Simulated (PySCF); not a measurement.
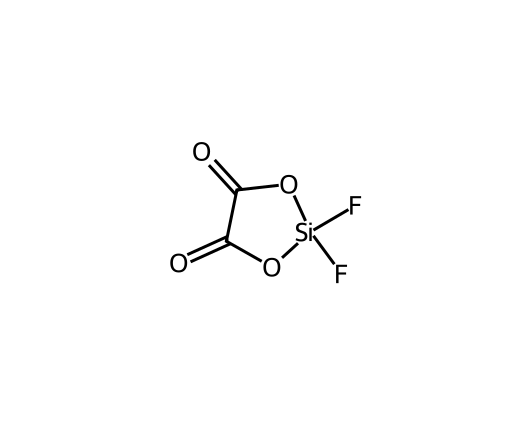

A structural formula.

> Give its SMILES.

O=C1O[Si](F)(F)OC1=O

> What is the molecular formula?

C2F2O4Si.

> An optimisation with GFN2-xTB gave a structure of which point group?

C2v.

The parts below concern this one geometry. Atoms keep their numbers from picture to picture. The geometry was computed by an optimisation with GFN2-xTB. No frequency run is at hand to confirm it as a minimum.

## Geometry

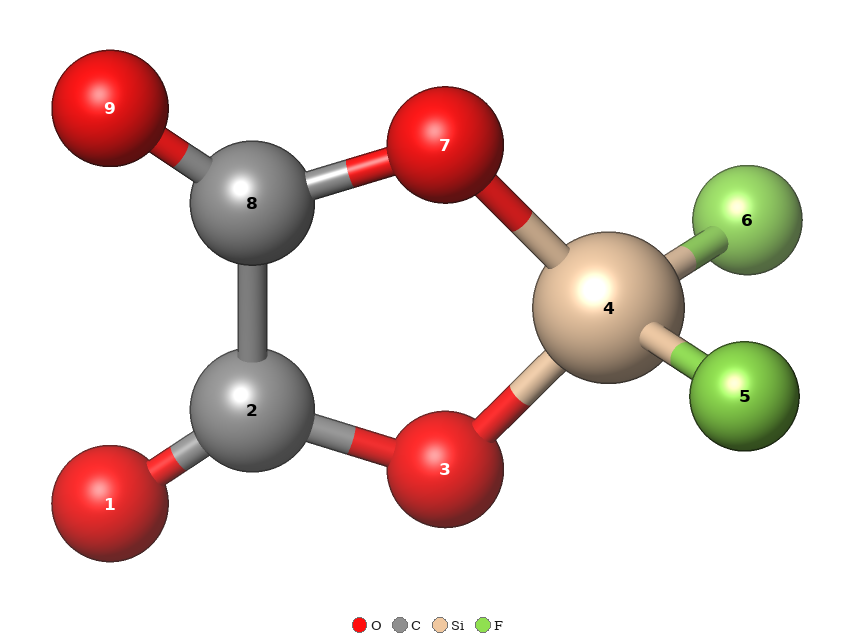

Numbered structure. No frequency run is at hand to confirm it as a minimum.

Which atoms are bonded, and how long are the bonds?

```json
{"bond": "O1–C2", "length (Å)": "1.182", "order": "double"}
{"bond": "C2–O3", "length (Å)": "1.358", "order": "single"}
{"bond": "C2–C8", "length (Å)": "1.549", "order": "single"}
{"bond": "O3–Si4", "length (Å)": "1.630", "order": "single"}
{"bond": "Si4–F5", "length (Å)": "1.573", "order": "single"}
{"bond": "Si4–F6", "length (Å)": "1.573", "order": "single"}
{"bond": "Si4–O7", "length (Å)": "1.630", "order": "single"}
{"bond": "O7–C8", "length (Å)": "1.358", "order": "single"}
{"bond": "C8–O9", "length (Å)": "1.182", "order": "double"}
```

## Dipole moment

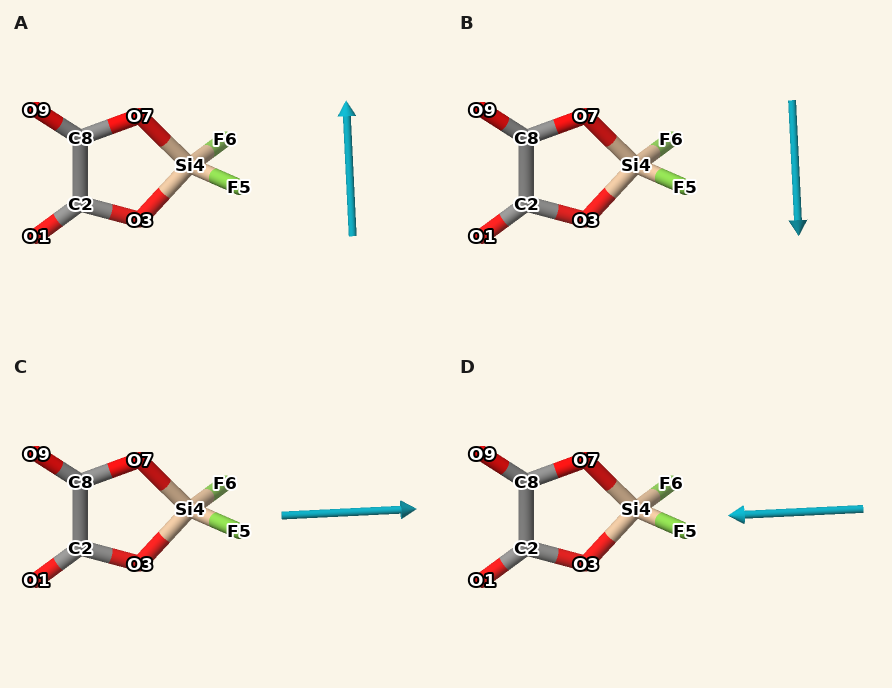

The same molecule four times, each with an arrow. No frequency run is at hand to confirm it as a minimum. Properties computed with B3LYP/pcJ-1, gas phase (PySCF 2.14.0).

> Which arrow points along the dipole moment, from the negative to the positive end?

C. The dipole moment is 2.51 D; it points from the side of O1, O9 to the side of F5, F6 (the outermost atoms at the two ends).

## Quadrupole coupling

No frequency run is at hand to confirm it as a minimum. Electric field gradients from the ground-state density, B3LYP/pcJ-1 (PySCF 2.14.0), non-relativistic apart from any core potentials.

Give the largest field-gradient component, the quadrupole coupling constant and the asymmetry for 17O at O1 (Q = −25.6 mb), 17O at O3 (Q = −25.6 mb).

| atom | V_zz (a.u.) | e²qQ/h (MHz) | η |
| --- | --- | --- | --- |
| O1 | −1.722 | 10.36 | 0.51 |
| O3 | 1.340 | −8.06 | 0.10 |

## Spin–spin coupling

No frequency run is at hand to confirm it as a minimum. Method: B3LYP/pcJ-1 indirect spin-spin coupling, non-relativistic, gas phase (PySCF 2.14.0). Isotopes: 13C, 19F, 17O, 29Si.

Give the spin–spin coupling constants of these pairs, with the number of bonds between them: Si4/O7, Si4/F5, O1/C8, F5/F6, O1/O7, O3/O9, F5/C8.

| pair | bonds apart | J (Hz) |
| --- | --- | --- |
| Si4, O7 | 1 | −16.4 |
| Si4, F5 | 1 | 396.7 |
| O1, C8 | 2 | −6.4 |
| F5, F6 | 2 | −192.2 |
| O1, O7 | 3 | 1.5 |
| O3, O9 | 3 | 1.5 |
| F5, C8 | 3 | −2.5 |

Density functionals are unreliable for couplings to fluorine, so those rows may be far off.

The geometry is semi-empirical. Around Si such bond lengths and angles can be off by a tenth of an ångström or more and by several degrees, and values that hang on the shape move with them.

Cost: the B3LYP/pcJ-1 indirect spin-spin coupling run behind this (9 atoms in its input) needed 2.9 min of wall time on one thread (processor not recorded).
